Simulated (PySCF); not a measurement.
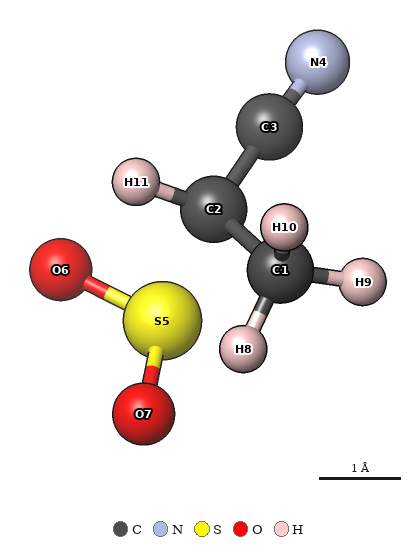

*The input geometry (ball-and-stick view, seen at a tilt; atoms are numbered from 1 in the order of the input). Sticks are drawn by distance; a stretched bond gets none, so the picture shows separate pieces.*

Bond lengths as drawn: C–C 1.40 to 1.52 Å, C–H 1.09 Å, C–N 1.16 Å and O–S 1.48 Å.

# NMR shielding calculation of C₃H₄NO₂S (charge −1)

The run: NMR shielding calculation of C₃H₄NO₂S, charge −1. Method and program: common gauge origin PBE0/aug-pcSseg-1 NMR shielding, non-relativistic, gas phase (PySCF 2.14.0).

Some settings of this run were made unusual or wrong on purpose. The geometry comes from this level: GFN2-xTB. Figures and captions count atoms from 1; the log counts them from 0 in places.

The input
```
{"job": {"kind": "nmr", "xc": "PBE0", "basis": "aug-pcSseg-1", "pop": true, "gauge": [0, 0, 50], "scf": {"max_cycle": 63}}, "charge": -1, "multiplicity": 1}
C     -1.061323    -0.121810    -0.735791
C      0.215972     0.416304    -0.122963
C      0.046855     1.570632     0.649985
N     -0.112514     2.491529     1.329744
S      0.978000    -1.068112     1.076660
O      2.419575    -0.749620     1.013806
O      0.617697    -2.247412     0.251360
H     -0.911551    -1.180480    -0.952142
H     -1.889450    -0.024806    -0.033830
H     -1.326171     0.398483    -1.660264
H      1.028335     0.517962    -0.842530
```

The first line tells a small driver script what to run in PySCF; the rest is the geometry in Å.

Machine: 1 CPU thread, shared host.

Launch command:
```bash
OMP_NUM_THREADS=1 python <driver script> task.json out
```

What the program printed
```
final grid: 100272 points
cycle   1  E = -719.3248693261  dE =  1.256e+00  |g| = 1.177e+00  |ddm| = 5.822e+00
cycle   2  E = -718.1712277357  dE =  1.154e+00  |g| = 2.608e+00  |ddm| = 7.625e+00
cycle   3  E = -719.5830782874  dE = -1.412e+00  |g| = 2.358e-01  |ddm| = 7.360e+00
cycle   4  E = -719.5935863896  dE = -1.051e-02  |g| = 1.413e-01  |ddm| = 8.676e-01
cycle   5  E = -719.5983589245  dE = -4.773e-03  |g| = 4.616e-02  |ddm| = 3.493e-01
cycle   6  E = -719.5987689449  dE = -4.100e-04  |g| = 1.823e-02  |ddm| = 8.303e-02
cycle   7  E = -719.5988350960  dE = -6.615e-05  |g| = 4.581e-03  |ddm| = 3.274e-02
cycle   8  E = -719.5988400363  dE = -4.940e-06  |g| = 7.225e-04  |ddm| = 9.286e-03
cycle   9  E = -719.5988401237  dE = -8.745e-08  |g| = 4.943e-04  |ddm| = 2.622e-03
cycle  10  E = -719.5988401656  dE = -4.193e-08  |g| = 2.108e-04  |ddm| = 9.226e-04
cycle  11  E = -719.5988401740  dE = -8.338e-09  |g| = 4.635e-05  |ddm| = 3.215e-04
cycle  12  E = -719.5988401745  dE = -4.627e-10  |g| = 1.829e-05  |ddm| = 1.149e-04
converged SCF energy = -719.5988401745

GIAO shielding tensors (ppm)
atom      isotropic    diamagn.    paramagn.     s11        s22        s33       span
  0 C     -239.389   -1189.968     950.578   -642.837   -458.604    383.273   1026.109
  1 C     -395.966   -1028.584     632.617   -848.350   -676.861    337.312   1185.663
  2 C      -27.205      86.277    -113.482   -181.800   -105.119    205.305    387.105
  3 N      476.110    2057.517   -1581.407   -233.767    599.519   1062.577   1296.344
  4 S      686.070    2948.555   -2262.485   -103.738    832.735   1329.214   1432.952
  5 O      -13.545     763.583    -777.128  -2116.042    106.826   1968.580   4084.622
  6 O    -1330.159   -1395.729      65.570  -3045.126  -1898.041    952.692   3997.818
  7 H     -488.565   -2083.204    1594.639   -942.056   -764.780    241.141   1183.197
  8 H       94.728    1319.450   -1224.722   -453.278    106.878    630.586   1083.863
  9 H     -544.582   -3594.664    3050.082   -933.828   -842.652    142.734   1076.562
 10 H     -748.417   -3601.055    2852.638  -1296.709  -1128.083    179.539   1476.248
```

Outcome

| quantity | value |
| --- | --- |
| outcome | converged |
| total energy | −719.598840 hartree |
| HOMO | −1.58 eV |
| LUMO | 2.62 eV |
| isotropic shielding, C | −396.0 to −27.2 ppm |
| isotropic shielding, N | 476.1 ppm |
| isotropic shielding, S | 686.1 ppm |
| isotropic shielding, O | −1330.2 to −13.5 ppm |
| isotropic shielding, H | −748.4 to 94.7 ppm |
| wall time | 23 s |
| peak memory | 0.84 GiB |

What went wrong

Some settings of this run were drawn to be unusual or wrong; see gauge = [0, 0, 50]. It converged; results that depend on the unusual settings are not reference values.

Hardware used: one thread of Arm Neoverse V2. The machine was shared with other jobs.
